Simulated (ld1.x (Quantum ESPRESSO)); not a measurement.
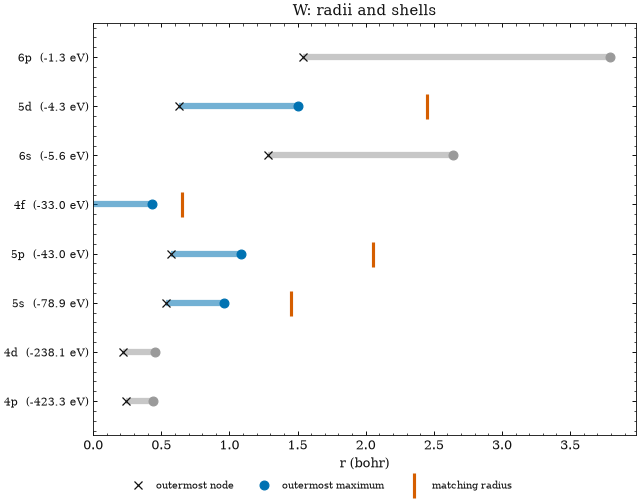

Figure 1. Outer shells of the all-electron reference atom: each bar runs from the outermost node (or the nucleus) to the outermost maximum of u(r); the tick is the radius chosen for the pseudo-wave. Shells without a tick have no pseudo-wave of their own. Levels, nodes and maxima are from ld1.x, scalar-relativistic.

- Radii against the shells: 5s: 1.45 bohr, outside the maximum; 5p: 2.05 bohr, outside the maximum; 4f: 0.65 bohr, outside the maximum; 5d: 2.45 bohr, outside the maximum. In the spherical-Bessel test 4f stands at −1.853 Ry at the top cutoff of 400 Ry, still falling, against −2.423 Ry all-electron. So the potential is too hard for plane waves up to 400 Ry. No cutoff can be given, and the search for ghost states has no verdict.

## Run report: W, pseudopotential generation (part 1 of 2)

- system: tungsten (W, Z = 74), core [Kr] 4d10, reference valence 4f14 5s2 5p6 5d4 6s2 6p0, valence charge 28.
- method: TM semilocal potential, BLYP, scalar-relativistic, made with ld1.x (Quantum ESPRESSO) 7.5

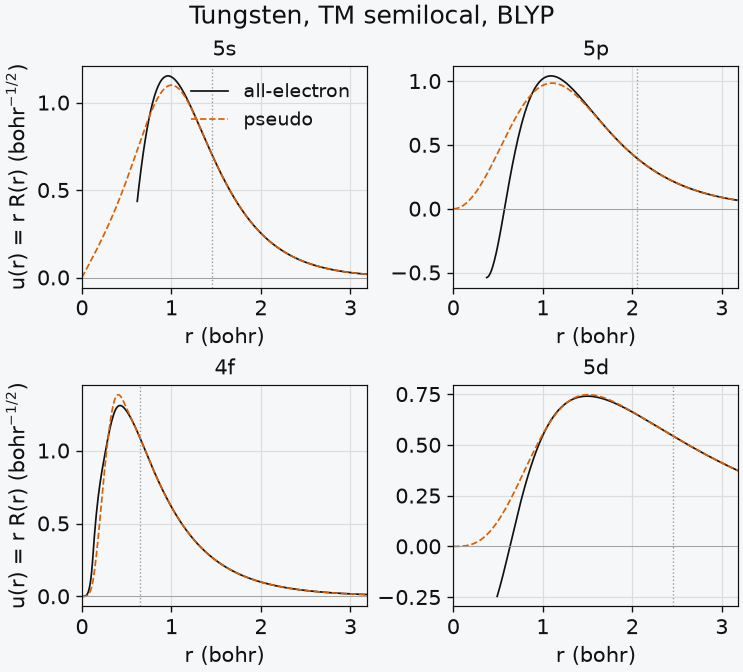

Figure 2. Pseudo-waves (dashed) against the all-electron radial functions (solid). Dotted lines mark the matching radii. The innermost oscillations of some all-electron curves aren't drawn. Pseudo-waves: 5s has no node; 5p has no node; 4f has no node; 5d has no node.

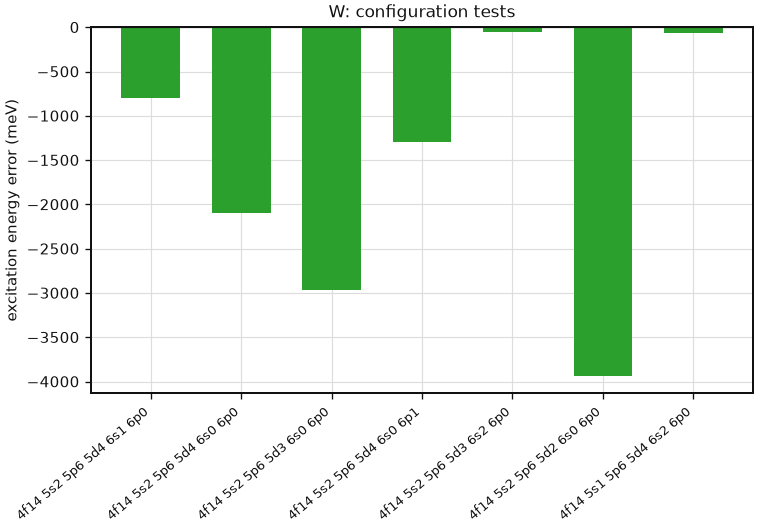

Figure 3. Errors, all-electron minus pseudo, of the energies of valence configurations relative to the unpolarised reference 4f14 5s2 5p6 5d4 6s2 6p0.

- Worst configuration: 4f14 5s2 5p6 5d2 6s0 6p0 (charge +4): the error is -3934 meV on an all-electron energy of +87.08 eV relative to the reference, or 4.5 %. Note that the pseudo-atom misses its own reference levels by up to 0.58 eV.
- Configurations within 10 meV and within 50 meV: 0 and 0 of 7.
- Errors in meV: 4f14 5s2 5p6 5d4 6s1 6p0: -802; 4f14 5s2 5p6 5d4 6s0 6p0: -2096; 4f14 5s2 5p6 5d3 6s0 6p0: -2962; 4f14 5s2 5p6 5d4 6s0 6p1: -1295; 4f14 5s2 5p6 5d3 6s2 6p0: -57; 4f14 5s2 5p6 5d2 6s0 6p0: -3934; 4f14 5s1 5p6 5d4 6s2 6p0: -61.

These pictures come from the run below.

### The input
```
 &input
   title='W', zed=74., rel=1, dft='BLYP', iswitch=3,
   config='[Xe] 4f14 5d4 6s2 6p0',
   nld=4, rlderiv=2.65, eminld=-8.0, emaxld=5.0, deld=0.04
 /
 &inputp
   pseudotype=1, tm=.true., lloc=2,
   nlcc=.true., new_core_ps=.true.,
   file_pseudopw='W.pp', file_wfcaegen='ae.wfc', file_wfcncgen='nc.wfc'
 /
4
5S  1  0   2.00   0.00  1.45  1.45  0.0
5P  2  1   6.00   0.00  2.05  2.05  0.0
4F  4  3  14.00   0.00  0.65  0.65  0.0
5D  3  2   4.00   0.00  2.45  2.45  0.0
 &test
   configts(1)='4f14 5s2 5p6 5d4 6s2 6p0'
 /
```

### Input of the test run
```
 &input
   title='W', zed=74., rel=1, dft='BLYP', iswitch=2,
   config='[Xe] 4f14 5d4 6s2 6p0'
 /
 &test
   file_pseudo='W.pp', nconf=8,
   configts(1)='4f14 5s2 5p6 5d4 6s2 6p0',
   configts(2)='4f14 5s2 5p6 5d4 6s1 6p0',
   configts(3)='4f14 5s2 5p6 5d4 6s0 6p0',
   configts(4)='4f14 5s2 5p6 5d3 6s0 6p0',
   configts(5)='4f14 5s2 5p6 5d4 6s0 6p1',
   configts(6)='4f14 5s2 5p6 5d3 6s2 6p0',
   configts(7)='4f14 5s2 5p6 5d2 6s0 6p0',
   configts(8)='4f14 5s1 5p6 5d4 6s2 6p0'
 /
```

Run as:
```bash
ld1.x < W.in > W.out
```

### Log
```
     Program LD1 v.7.5
     --------------------------- All-electron run ----------------------------

     W
     scalar relativistic calculation

     atomic number is 74.00
     dft =BLYP   lsd =0 sic =0 latt =0  beta=0.20 tr2=1.0E-14
     Exchange-correlation= BLYP
                           (   1   3   1   3   0   0   0)
     mesh =1273 r(mesh) =  99.08072 a.u. xmin = -7.00 dx = 0.01250
     1 Ry =  13.60569312 eV, c = 137.03599908

     n l     nl                  e(Ry)          e(Ha)          e(eV)
     1 0     1S 1( 2.00)     -5108.5482     -2554.2741    -69505.3391
     2 0     2S 1( 2.00)      -881.7141      -440.8571    -11996.3320
     2 1     2P 1( 6.00)      -771.0519      -385.5260    -10490.6958
     3 0     3S 1( 2.00)      -203.0379      -101.5190     -2762.4715
     3 1     3P 1( 6.00)      -170.2754       -85.1377     -2316.7145
     4 0     4S 1( 2.00)       -41.8581       -20.9291      -569.5090
     4 1     4P 1( 6.00)       -31.1131       -15.5566      -423.3155
     3 2     3D 1(10.00)      -132.6091       -66.3045     -1804.2381
     5 0     5S 1( 2.00)        -5.8003        -2.9001       -78.9164
     5 1     5P 1( 6.00)        -3.1621        -1.5811       -43.0229
     4 2     4D 1(10.00)       -17.5023        -8.7511      -238.1306
     4 3     4F 1(14.00)        -2.4234        -1.2117       -32.9724
     5 2     5D 1( 4.00)        -0.3188        -0.1594        -4.3371
     6 0     6S 1( 2.00)        -0.4114        -0.2057        -5.5970
     6 1     6P 1( 0.00)        -0.0951        -0.0476        -1.2940

     final scf error:  2.6E-15 reached in  26 iterations

     Etot =  -32286.937831 Ry,  -16143.468916 Ha, -439286.168016 eV

     Ekin =   35584.015497 Ry,   17792.007749 Ha,  484145.194940 eV
     Encl =  -79835.530753 Ry,  -39917.765376 Ha,-1086217.731734 eV
     Eh   =   12611.817546 Ry,    6305.908773 Ha,  171592.519257 eV
     Exc  =    -647.240122 Ry,    -323.620061 Ha,   -8806.150479 eV

     normalization and overlap integrals

     s(1S/1S) =  1.000000  <r> =   0.0183  <r2> =    0.0005  r(max) =   0.0115
     s(2S/2S) =  1.000000  <r> =   0.0776  <r2> =    0.0071  r(max) =   0.0653
     s(2P/2P) =  1.000000  <r> =   0.0694  <r2> =    0.0059  r(max) =   0.0541
     s(3S/3S) =  1.000000  <r> =   0.2011  <r2> =    0.0462  r(max) =   0.1842
     s(3P/3P) =  1.000000  <r> =   0.2013  <r2> =    0.0470  r(max) =   0.1842
     s(4S/4S) =  1.000000  <r> =   0.4495  <r2> =    0.2281  r(max) =   0.4204
     s(4P/4P) =  1.000000  <r> =   0.4780  <r2> =    0.2599  r(max) =   0.4419
     s(3D/3D) =  1.000000  <r> =   0.1824  <r2> =    0.0390  r(max) =   0.1490
     s(5S/5S) =  1.000000  <r> =   1.0667  <r2> =    1.2790  r(max) =   0.9593
     s(5P/5P) =  1.000000  <r> =   1.2496  <r2> =    1.7728  r(max) =   1.0870
     s(4D/4D) =  1.000000  <r> =   0.5114  <r2> =    0.3031  r(max) =   0.4531
     s(4F/4F) =  1.000000  <r> =   0.6080  <r2> =    0.4648  r(max) =   0.4310
     s(5D/5D) =  1.000000  <r> =   2.0794  <r2> =    5.3164  r(max) =   1.5045
     s(6S/6S) =  1.000000  <r> =   3.1854  <r2> =   11.6227  r(max) =   2.6404
     s(6P/6P) =  1.000000  <r> =   4.9524  <r2> =   29.0355  r(max) =   3.7941

     ------------------------ End of All-electron run ------------------------

     --------------------- Generating NC pseudopotential ---------------------

      Generating local pot.: lloc=2, matching radius rcloc =   2.4500

      Computing core charge for nlcc:

       r > 0.32 : true rho core
      Core charge pseudized with two Bessel functions
      Integrated core pseudo-charge :  30.61

      Wfc   5S  rcut= 1.449  Using Troullier-Martins method

      Wfc   5P  rcut= 2.056  Using Troullier-Martins method

      Wfc   4F  rcut= 0.651  Using Troullier-Martins method

     ------------------- End of pseudopotential generation -------------------

     --------------------------- All-electron run ----------------------------

     W
     scalar relativistic calculation

     atomic number is 74.00
     dft =BLYP   lsd =0 sic =0 latt =0  beta=0.20 tr2=1.0E-14
     Exchange-correlation= BLYP
                           (   1   3   1   3   0   0   0)
     mesh =1273 r(mesh) =  99.08072 a.u. xmin = -7.00 dx = 0.01250
     1 Ry =  13.60569312 eV, c = 137.03599908

     n l     nl                  e(Ry)          e(Ha)          e(eV)
     1 0     1S 1( 2.00)     -5108.5482     -2554.2741    -69505.3391
     2 0     2S 1( 2.00)      -881.7141      -440.8571    -11996.3320
     2 1     2P 1( 6.00)      -771.0519      -385.5260    -10490.6958
     3 0     3S 1( 2.00)      -203.0379      -101.5190     -2762.4715
     3 1     3P 1( 6.00)      -170.2754       -85.1377     -2316.7145
     4 0     4S 1( 2.00)       -41.8581       -20.9291      -569.5090
     4 1     4P 1( 6.00)       -31.1131       -15.5566      -423.3155
     3 2     3D 1(10.00)      -132.6091       -66.3045     -1804.2381
     5 0     5S 1( 2.00)        -5.8003        -2.9001       -78.9164
     5 1     5P 1( 6.00)        -3.1621        -1.5811       -43.0229
     4 2     4D 1(10.00)       -17.5023        -8.7511      -238.1306
     4 3     4F 1(14.00)        -2.4234        -1.2117       -32.9724
     5 2     5D 1( 4.00)        -0.3188        -0.1594        -4.3371
     6 0     6S 1( 2.00)        -0.4114        -0.2057        -5.5970
     6 1     6P 1( 0.00)        -0.0951        -0.0476        -1.2940

     final scf error:  2.6E-15 reached in  26 iterations

     Etot =  -32286.937831 Ry,  -16143.468916 Ha, -439286.168016 eV

     Ekin =   35584.015497 Ry,   17792.007749 Ha,  484145.194940 eV
     Encl =  -79835.530753 Ry,  -39917.765376 Ha,-1086217.731734 eV
     Eh   =   12611.817546 Ry,    6305.908773 Ha,  171592.519257 eV
     Exc  =    -647.240122 Ry,    -323.620061 Ha,   -8806.150479 eV

     normalization and overlap integrals

     s(1S/1S) =  1.000000  <r> =   0.0183  <r2> =    0.0005  r(max) =   0.0115
     s(2S/2S) =  1.000000  <r> =   0.0776  <r2> =    0.0071  r(max) =   0.0653
     s(2P/2P) =  1.000000  <r> =   0.0694  <r2> =    0.0059  r(max) =   0.0541
     s(3S/3S) =  1.000000  <r> =   0.2011  <r2> =    0.0462  r(max) =   0.1842
     s(3P/3P) =  1.000000  <r> =   0.2013  <r2> =    0.0470  r(max) =   0.1842
     s(4S/4S) =  1.000000  <r> =   0.4495  <r2> =    0.2281  r(max) =   0.4204
     s(4P/4P) =  1.000000  <r> =   0.4780  <r2> =    0.2599  r(max) =   0.4419
     s(3D/3D) =  1.000000  <r> =   0.1824  <r2> =    0.0390  r(max) =   0.1490
     s(5S/5S) =  1.000000  <r> =   1.0667  <r2> =    1.2790  r(max) =   0.9593
     s(5P/5P) =  1.000000  <r> =   1.2496  <r2> =    1.7728  r(max) =   1.0870
     s(4D/4D) =  1.000000  <r> =   0.5114  <r2> =    0.3031  r(max) =   0.4531
     s(4F/4F) =  1.000000  <r> =   0.6080  <r2> =    0.4648  r(max) =   0.4310
     s(5D/5D) =  1.000000  <r> =   2.0794  <r2> =    5.3164  r(max) =   1.5045
     s(6S/6S) =  1.000000  <r> =   3.1854  <r2> =   11.6227  r(max) =   2.6404
     s(6P/6P) =  1.000000  <r> =   4.9524  <r2> =   29.0355  r(max) =   3.7941

     ------------------------ End of All-electron run ------------------------

     Computing logarithmic derivative in   2.65702
     Computing logarithmic derivative in   2.65702
     Computing the partial wave expansion
     R is outside the sphere for l=    0 j= 0.00
     R is outside the sphere for l=    1 j= 0.00
       no projector for channel:   2
     R is outside the sphere for l=    3 j= 0.00

     ---------------------- Testing the pseudopotential ----------------------

     W
     scalar relativistic calculation

     atomic number is 74.00   valence charge is 28.00
     dft =BLYP   lsd =0 sic =0 latt =0  beta=0.20 tr2=1.0E-14
     mesh =1273 r(mesh) =  99.08072 xmin = -7.00 dx = 0.01250

     n l     nl             e AE (Ry)        e PS (Ry)    De AE-PS (Ry)
     4 3     4F   1(14.00)       -2.42343       -2.42277       -0.00066
     1 0     5S   1( 2.00)       -5.80025       -5.80026        0.00001
     2 1     5P   1( 6.00)       -3.16213       -3.16213        0.00000
     3 2     5D   1( 4.00)       -0.31877       -0.31877        0.00000
     2 0     6S   1( 2.00)       -0.41137       -0.45423        0.04286  !
     3 1     6P   1( 0.00)       -0.09511       -0.10607        0.01096  !

     eps = 1.7E-15  iter = 25

     Etot =  -32286.937831 Ry,  -16143.468916 Ha, -439286.168016 eV
     Etotps =  -904.223535 Ry,    -452.111768 Ha,  -12302.587934 eV

     Ekin =     972.026746 Ry,     486.013373 Ha,   13225.097619 eV
     Encl =   -1511.412426 Ry,    -755.706213 Ha,  -20563.813645 eV
     Ehrt =     695.935730 Ry,     347.967865 Ha,    9468.687973 eV
     Ecxc =    -237.388609 Ry,    -118.694305 Ha,   -3229.836568 eV
     (Ecc =    -151.018484 Ry,     -75.509242 Ha,   -2054.711154 eV)
     Epseu=    -823.384977 Ry,    -411.692488 Ha,  -11202.723313 eV

     ---------------------- End of pseudopotential test ----------------------
```

### Output of the test run (extracts)
```
     ---------------------- Testing the pseudopotential ----------------------

     W
     scalar relativistic calculation

     atomic number is 74.00   valence charge is 28.00
     dft =BLYP   lsd =0 sic =0 latt =0  beta=0.20 tr2=1.0E-14
     mesh =1273 r(mesh) =  99.08072 xmin = -7.00 dx = 0.01250

     n l     nl             e AE (Ry)        e PS (Ry)    De AE-PS (Ry)
     4 3     4F   1(14.00)       -2.42343       -2.42277       -0.00066
     1 0     5S   1( 2.00)       -5.80025       -5.80026        0.00001
     2 1     5P   1( 6.00)       -3.16213       -3.16213        0.00000
     3 2     5D   1( 4.00)       -0.31877       -0.31877        0.00000
     2 0     6S   1( 2.00)       -0.41137       -0.45423        0.04286  !
     3 1     6P   1( 0.00)       -0.09511       -0.10607        0.01096  !

     eps = 7.9E-15  iter = 31

     Etot =  -32286.937831 Ry,  -16143.468916 Ha, -439286.168016 eV
     Etotps =  -904.223536 Ry,    -452.111768 Ha,  -12302.587946 eV

     Ekin =     972.026744 Ry,     486.013372 Ha,   13225.097582 eV
     Encl =   -1511.412426 Ry,    -755.706213 Ha,  -20563.813652 eV
     Ehrt =     695.935730 Ry,     347.967865 Ha,    9468.687978 eV
     Ecxc =    -237.388609 Ry,    -118.694305 Ha,   -3229.836567 eV
     (Ecc =    -151.018484 Ry,     -75.509242 Ha,   -2054.711154 eV)
     Epseu=    -823.384975 Ry,    -411.692487 Ha,  -11202.723288 eV

     ---------------------- End of pseudopotential test ----------------------

     ---------------------- Testing the pseudopotential ----------------------

     W
     scalar relativistic calculation

     atomic number is 74.00   valence charge is 28.00
     dft =BLYP   lsd =0 sic =0 latt =0  beta=0.20 tr2=1.0E-14
     mesh =1273 r(mesh) =  99.08072 xmin = -7.00 dx = 0.01250

     n l     nl             e AE (Ry)        e PS (Ry)    De AE-PS (Ry)
     4 3     4F   1(14.00)       -2.97716       -3.01945        0.04229  !
     1 0     5S   1( 2.00)       -6.35393       -6.38825        0.03431  !
     2 1     5P   1( 6.00)       -3.71676       -3.74891        0.03215  !
     3 2     5D   1( 4.00)       -0.85447       -0.88142        0.02695  !
     2 0     6S   1( 1.00)       -0.89476       -0.97032        0.07556  !
     3 1     6P   1( 0.00)       -0.50176       -0.54329        0.04153  !

     eps = 5.4E-15  iter = 25

     Etot =  -32286.289893 Ry,  -16143.144946 Ha, -439277.352363 eV
     Etotps =  -903.516665 Ry,    -451.758332 Ha,  -12292.970470 eV
     dEtot_ae =       0.647939 Ry
     dEtot_ps =       0.706872 Ry,   Delta E=      -0.058933 Ry

     Ekin =     972.736477 Ry,     486.368239 Ha,   13234.753997 eV
     Encl =   -1494.965455 Ry,    -747.482728 Ha,  -20340.041211 eV
     Ehrt =     679.783548 Ry,     339.891774 Ha,    9248.926347 eV
     Ecxc =    -236.888980 Ry,    -118.444490 Ha,   -3223.038764 eV
     (Ecc =    -151.018484 Ry,     -75.509242 Ha,   -2054.711154 eV)
     Epseu=    -824.182255 Ry,    -412.091127 Ha,  -11213.570838 eV

     ---------------------- End of pseudopotential test ----------------------

     ---------------------- Testing the pseudopotential ----------------------

     W
     scalar relativistic calculation

     atomic number is 74.00   valence charge is 28.00
     dft =BLYP   lsd =0 sic =0 latt =0  beta=0.20 tr2=1.0E-14
     mesh =1273 r(mesh) =  99.08072 xmin = -7.00 dx = 0.01250

     n l     nl             e AE (Ry)        e PS (Ry)    De AE-PS (Ry)
     4 3     4F   1(14.00)       -3.61381       -3.70747        0.09366  !
     1 0     5S   1( 2.00)       -6.98891       -7.06300        0.07410  !
     2 1     5P   1( 6.00)       -4.35050       -4.41957        0.06906  !
     3 2     5D   1( 4.00)       -1.45856       -1.51658        0.05802  !
     2 0     6S   1( 0.00)       -1.42860       -1.54374        0.11514  !
     3 1     6P   1( 0.00)       -0.96733       -1.04777        0.08044  !

     eps = 3.9E-16  iter = 25

     Etot =  -32285.132225 Ry,  -16142.566113 Ha, -439261.601494 eV
     Etotps =  -902.263882 Ry,    -451.131941 Ha,  -12275.925497 eV
     dEtot_ae =       1.805606 Ry
     dEtot_ps =       1.959654 Ry,   Delta E=      -0.154048 Ry

     Ekin =     973.570574 Ry,     486.785287 Ha,   13246.102466 eV
     Encl =   -1476.014437 Ry,    -738.007218 Ha,  -20082.199472 eV
     Ehrt =     661.862841 Ry,     330.931420 Ha,    9005.102701 eV
     Ecxc =    -236.310017 Ry,    -118.155009 Ha,   -3215.161574 eV
     (Ecc =    -151.018484 Ry,     -75.509242 Ha,   -2054.711154 eV)
     Epseu=    -825.372843 Ry,    -412.686422 Ha,  -11229.769617 eV

     ---------------------- End of pseudopotential test ----------------------

     ---------------------- Testing the pseudopotential ----------------------

     W
     scalar relativistic calculation

     atomic number is 74.00   valence charge is 28.00
     dft =BLYP   lsd =0 sic =0 latt =0  beta=0.20 tr2=1.0E-14
     mesh =1273 r(mesh) =  99.08072 xmin = -7.00 dx = 0.01250

     n l     nl             e AE (Ry)        e PS (Ry)    De AE-PS (Ry)
     4 3     4F   1(14.00)       -4.56413       -4.65607        0.09194  !
     1 0     5S   1( 2.00)       -7.92725       -8.00683        0.07958  !
     2 1     5P   1( 6.00)       -5.26876       -5.34512        0.07636  !
     3 2     5D   1( 3.00)       -2.28341       -2.35123        0.06782  !
     2 0     6S   1( 0.00)       -2.09764       -2.24665        0.14902  !
     3 1     6P   1( 0.00)       -1.54761       -1.66197        0.11436  !

     eps = 9.1E-15  iter = 25

     Etot =  -32283.269538 Ry,  -16141.634769 Ha, -439236.258336 eV
     Etotps =  -900.337568 Ry,    -450.168784 Ha,  -12249.716662 eV
     dEtot_ae =       3.668294 Ry
     dEtot_ps =       3.885968 Ry,   Delta E=      -0.217674 Ry

     Ekin =     971.985607 Ry,     485.992804 Ha,   13224.537891 eV
     Encl =   -1449.159544 Ry,    -724.579772 Ha,  -19716.820045 eV
     Ehrt =     638.005350 Ry,     319.002675 Ha,    8680.505001 eV
     Ecxc =    -235.471795 Ry,    -117.735897 Ha,   -3203.756978 eV
     (Ecc =    -151.018484 Ry,     -75.509242 Ha,   -2054.711154 eV)
     Epseu=    -825.697186 Ry,    -412.848593 Ha,  -11234.182531 eV

     ---------------------- End of pseudopotential test ----------------------
```

(Continued in part 2.) Outcome of the run: generated; 4f isn't converged at 400 Ry in the Bessel test; the pseudo-atom misses its reference levels by up to 0.58 eV (6s, which has no pseudo-wave of its own).

The calculation behind this took 2.7 s (wall time) on one thread (processor not recorded).
